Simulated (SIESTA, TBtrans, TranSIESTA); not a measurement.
**Transport through 2 layers of 2H-MoS2 between Mg(111) leads, the lead typed as fcc**

A study of how the conductance of 2 layers of 2H-MoS2 between Mg(111) leads, the lead typed as fcc changes with the level of theory. The current runs along the third cell vector; the first and last atoms are layers of the leads.

Method: PBE, numerical atomic orbitals (DZP), PseudoDojo norm-conserving files converted to PSML; other levels are named step by step, in the first sound run; inputs show where later runs differ, in SIESTA 5.4.2, TranSIESTA 5.4.2 and TBtrans 5.4.2.

### 1. Starting point

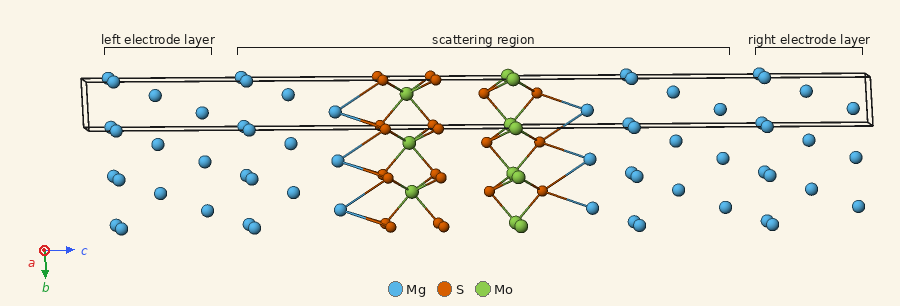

The starting structure, seen from the side, with the c axis across the page (magnesium blue, sulfur orange, molybdenum green). 1×3×1 cells are drawn. Bonds to atoms that aren't drawn are left out. Some periodic images of atoms are drawn too.

The cell holds 19 atoms: 13 Mg, 4 S and 2 Mo. Its edges and angles: a = 3.196 Å, b = 3.196 Å, c = 46.155 Å, α = 90.0°, β = 90.0°, γ = 60.0°. Regions: left electrode layer, 3 atoms (3 Mg); scattering region, 13 atoms (7 Mg, 4 S and 2 Mo); right electrode layer, 3 atoms (3 Mg). The structure's axis is c.

Structure file:

```xyz
19
Lattice="3.1961 0.0000 0.0000 1.5981 2.7679 0.0000 0.0000 0.0000 46.1555" Properties=species:S:1:pos:R:3 pbc="T T T"
Mg    0.0000    0.0000    1.3048
Mg    1.5981    0.9226    3.9144
Mg    3.1961    1.8453    6.5241
Mg    0.0000    0.0000    9.1337
Mg    1.5981    0.9226   11.7433
Mg    3.1961    1.8453   14.3529
S     0.0000    0.0000   17.1529
Mo    1.5981    0.9226   18.7129
S     0.0000    0.0000   20.2729
S     1.5981    0.9226   23.2729
Mo    0.0000    0.0000   24.8329
S     1.5981    0.9226   26.3929
Mg    3.1961    1.8453   29.1929
Mg    0.0000    0.0000   31.8026
Mg    1.5981    0.9226   34.4122
Mg    3.1961    1.8453   37.0218
Mg    0.0000    0.0000   39.6314
Mg    1.5981    0.9226   42.2410
Mg    3.1961    1.8453   44.8507
```

### 2. One principal layer of the lead

First the electrode alone: a periodic run of one principal layer, saved for the self-energies. Its Fermi level is the reference for all that follows.

File ELEC.fdf:

```
SystemLabel ELEC
NumberOfAtoms 3
NumberOfSpecies 3
%block ChemicalSpeciesLabel
  1 12 Mg
  2 16 S
  3 42 Mo
%endblock ChemicalSpeciesLabel
LatticeConstant 1.0 Ang
%block LatticeVectors
  3.196123 0.000000 0.000000
  1.598061 2.767923 0.000000
  0.000000 0.000000 7.828870
%endblock LatticeVectors
AtomicCoordinatesFormat Ang
%block AtomicCoordinatesAndAtomicSpecies
  0.000000 0.000000 1.304812 1
  1.598061 0.922641 3.914435 1
  3.196123 1.845282 6.524058 1
%endblock AtomicCoordinatesAndAtomicSpecies
XC.Functional GGA
XC.Authors PBE
PAO.BasisSize DZP
PAO.EnergyShift 0.01 Ry
PAO.SplitNorm 0.15
Mesh.Cutoff 300 Ry
ElectronicTemperature 300 K
Spin non-polarized
MaxSCFIterations 200
SCF.MustConverge true
SCF.DM.Tolerance 0.0001
SCF.H.Tolerance 0.001 eV
SCF.Mixer.Method Pulay
SCF.Mixer.Weight 0.05
SCF.Mixer.History 10
WriteMullikenPop 1
%block kgrid.MonkhorstPack
  8 0 0 0.0
  0 8 0 0.0
  0 0 12 0.0
%endblock kgrid.MonkhorstPack
Diag.ParallelOverK true
TS.HS.Save true
TS.DE.Save true
```

Started as:

```
> OMP_NUM_THREADS=1 mpirun -n 4 siesta ELEC.fdf > dzp.lead.out
```

What it wrote:

```text
[set-up: chosen lines alone; mixer, timer, moment and ruler lines and repeats of a warning are left out throughout]
                           *  WELCOME TO SIESTA  *
reinit: Reading from file ELEC.fdf
reinit: System Label: ELEC
Semicore shell(s) with  8 electrons included in the valence for Mg
Semicore shell(s) with  8 electrons included in the valence for Mo
%block PAO.Basis                 # Define Basis set
# WARNING: This information might be incomplete!
Mg                    4                    # Species label, number of l-shells
 n=2   0   1                         # n, l, Nzeta
   2.332
   1.000
 n=3   0   2                         # n, l, Nzeta
   7.124      5.248
   1.000      1.000
 n=2   1   1                         # n, l, Nzeta
   2.593
   1.000
 n=3   1   1                         # n, l, Nzeta
   7.124
   1.000
S                     2                    # Species label, number of l-shells
 n=3   0   2                         # n, l, Nzeta
   4.449      3.085
   1.000      1.000
 n=3   1   2 P   1                   # n, l, Nzeta, Polarization, NzetaPol
   5.501      3.851
   1.000      1.000
Mo                    5                    # Species label, number of l-shells
 n=4   0   1                         # n, l, Nzeta
   2.931
   1.000
 n=5   0   2                         # n, l, Nzeta
   7.780      5.825
   1.000      1.000
 n=4   1   1                         # n, l, Nzeta
   3.346
   1.000
 n=5   1   1                         # n, l, Nzeta
   7.780
   1.000
 n=4   2   2                         # n, l, Nzeta
   5.681      3.889
   1.000      1.000
%endblock PAO.Basis
siesta: System type = bulk
initatomlists: Number of atoms, orbitals, and projectors:      3    27    24
redata: Spin configuration                          = none
redata: Mesh Cutoff                                 =   300.0000 Ry
redata: Max. number of SCF Iter                     =      200
Total number of electrons:    30.000000
siesta: k-grid: Number of k-points = 424
Attempting to read DM from file... Failed...
InitMesh: MESH = 30 x 30 x 90 = 81000
InitMesh: Mesh cutoff (required, used) =   300.000   324.666 Ry
[...]
iscf     Eharris(eV)        E_KS(eV)     FreeEng(eV)     dDmax    Ef(eV) dHmax(eV)
   scf:    1    -4841.154979    -4846.038164    -4846.042150  0.491856 -2.916731  3.180154
   scf:    2    -4846.053482    -4846.045835    -4846.049835  0.002973 -2.923385  3.002018
   scf:    3    -4846.161236    -4846.106802    -4846.110531  0.049777 -3.028990  0.014693
   scf:    4    -4846.106624    -4846.106718    -4846.110429  0.001642 -3.035502  0.118343
   scf:    5    -4846.106872    -4846.106800    -4846.110534  0.002481 -3.034002  0.002586
   scf:    6    -4846.106800    -4846.106800    -4846.110534  0.000021 -3.033987  0.001605
   scf:    7    -4846.106800    -4846.106800    -4846.110534  0.000001 -3.033989  0.001673
mix: Pulay -- inversion failed, > SVD [rank/size] 2 / 6
   scf:    8    -4846.106799    -4846.106800    -4846.110534  0.000036 -3.033968  0.000017
SCF Convergence by DM+H criterion
max |DM_out - DM_in|         :     0.0000361522
max |H_out - H_in|      (eV) :     0.0000167182
SCF cycle converged after 8 iterations
[...]
siesta: E_KS(eV) =            -4846.1068
[...]
Max    0.000007    constrained
[...]
siesta: Final energy (eV):
siesta:  Band Struct. =   -1344.603139
siesta:       Kinetic =    2759.998585
siesta:       Hartree =    1765.271201
siesta:         Edftu =       0.000000
siesta:       Eso     =       0.000000
siesta:    Ext. field =       0.000000
siesta:         Exch. =    -609.108458
siesta:         Corr. =     -35.947051
siesta:     Bulk bias =       0.000000
siesta:   Exch.-corr. =    -645.055509
siesta:  Ion-electron =   -6797.499310
siesta:       Ion-ion =   -1928.821766
siesta:       Ekinion =       0.000000
siesta: D3 dispersion =       0.000000
siesta:         Total =   -4846.106800
siesta:         Fermi =      -3.033968
[...]
WARNING: BASIS_ENTHALPY and BASIS_HARRIS_ENTHALPY files are deprecated. They will be removed in future releases.
[...]
Mulliken Atomic Populations:
Atom #   charge [q] valence [e]  Species
     1     0.000000   10.000000  Mg
     2    -0.000000   10.000000  Mg
     3     0.000000   10.000000  Mg
--------------------
 Total    -0.000000
[...]
Job completed
Job completed
```

Run time: 3.4 s. Hardware: 4 MPI ranks of Arm Neoverse V1, shared host; peak memory 0.65 GiB.

Numbers from this step:

```yaml
free_energy: -4846.1105 eV
fermi_energy: -3.034 eV
orbitals: 27
largest_coupling_past_the_next_principal_layer: 0 eV
```

SIESTA lists orbital radii in bohr. The longest on the lead's atoms, 7.12 bohr, is 3.77 Å, so two such orbitals overlap up to 7.54 Å; the nearest atoms of layers two apart are 10.60 Å apart. The projectors of the pseudopotentials let the Hamiltonian reach a little farther than the overlap.

The open system couples each principal layer to its neighbours alone. The stored Hamiltonian has no element past the next layer.

(Part 1 of 5 ends here.)

[Logs are printed without paths, hosts, clocks, repeated set-up lines and the standing remarks that a program may print on its own settings, such as how far it seeks lower states.]

[Hosts, paths, dates, database ids (printed as entryN), source tags and the programs' standing remarks are cut or masked in the printed files.]

[The hand estimate by Mott's formula is printed only where it lies within 25 % of the full integral.]
